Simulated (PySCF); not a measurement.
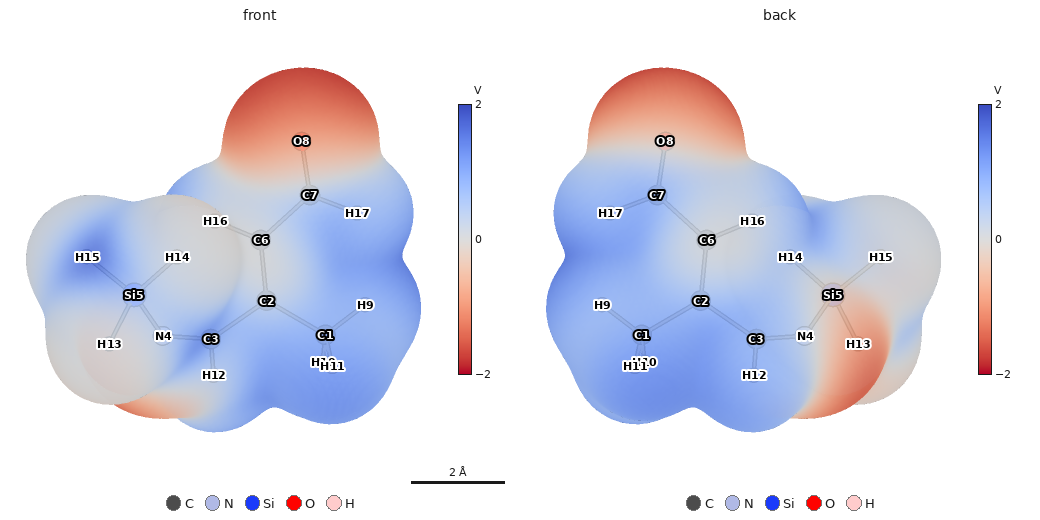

The picture shows: C$_{5}$H$_{9}$NOSi (SMILES CC(/C=N\[SiH3])=C\C=O). The electrostatic potential painted on the density surface at 0.002 e/bohr³, seen from the front and from behind; red is negative and blue positive.

Geometry: GFN2-xTB.

Level of theory: PySCF, PBE0/pcSseg-1, SCF density, gas phase, non-relativistic.

```xyz
17

C    -1.0201    1.6698   -0.9546
C    -0.4550    0.3549   -0.5281
C     0.7385   -0.0680   -1.2857
N     1.7583   -0.6539   -0.8604
Si    2.4053   -1.1962    0.6366
C    -0.9392   -0.4477    0.4354
C    -2.0946   -0.1994    1.2841
O    -2.4538   -0.9396    2.1668
H    -1.9740    1.8882   -0.4865
H    -1.1470    1.6834   -2.0367
H    -0.3165    2.4629   -0.6992
H     0.7118    0.1929   -2.3488
H     3.7711   -0.6818    0.5698
H     1.7642   -0.7497    1.8785
H     2.3327   -2.6502    0.5153
H    -0.4420   -1.3917    0.6201
H    -2.6468    0.7380    1.0834
```

> Describe the electrostatic potential map.

The most negative region (about −1.6 V) lies over O8, the most positive (about +1.4 V) over Si5, H9 and H17. O8 is a likely acceptor of a hydrogen bond.

> What dipole moment does the calculation give?

Its dipole moment is 3.43 D.

Cost: the PBE0/pcSseg-1 NMR shielding run behind this (17 atoms in its input) needed 67 s of wall time on one thread of Arm Neoverse N1, with a peak memory of 0.86 GiB. The host was shared with other jobs, which can slow a run.
